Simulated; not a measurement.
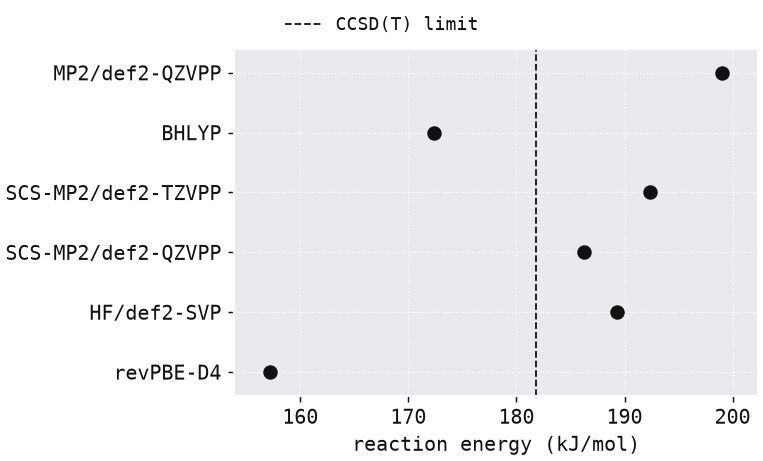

Electronic reaction energy of CH₃BrF₂Ge ([CH3][Ge]([F])([F])[Br]) → GeF₂ ([F][Ge][F]) [singlet] + CH₃Br (CBr) (SMILES in brackets) at several levels (functionals in def2-TZVPP unless a basis is named), isolated molecules at PBE0-D4 triple-zeta geometries, minima by their frequencies, no zero-point or thermal terms. The line is frozen-core CCSD(T) at the basis limit (MP2 extrapolated from triple and quadruple zeta, plus CCSD(T) less MP2 in a smaller set). No dispersion term is added to BHLYP. The distance of MP2/def2-QZVPP, SCS-MP2/def2-TZVPP, SCS-MP2/def2-QZVPP and HF/def2-SVP to the limit includes basis error. The limit lies 12.4 kJ/mol from CCSD(T)/def2-TZVPP, so the line itself is uncertain by a part of that.

**What do zero-point energy and temperature add?**

Zero-point change −4.2 kJ/mol; at 298.15 K and 1 bar the CCSD(T) limit plus thermal terms gives an enthalpy of reaction of 178.0 and a free energy of 134.0 kJ/mol (harmonic PBE0-D4 modes, ideal gas).

**Give the values.**

```csv
level,kJ/mol,less CCSD(T) limit
MP2/def2-QZVPP,199.0,17.2
BHLYP,172.4,−9.4
SCS-MP2/def2-TZVPP,192.4,10.5
SCS-MP2/def2-QZVPP,186.2,4.4
HF/def2-SVP,189.3,7.5
revPBE-D4,157.2,−24.6
CCSD(T) limit,181.8,0.0
```

Caveats: no scalar relativity up to krypton; outer-core shells are correlated without core-valence functions, which makes the correlated values less sure.
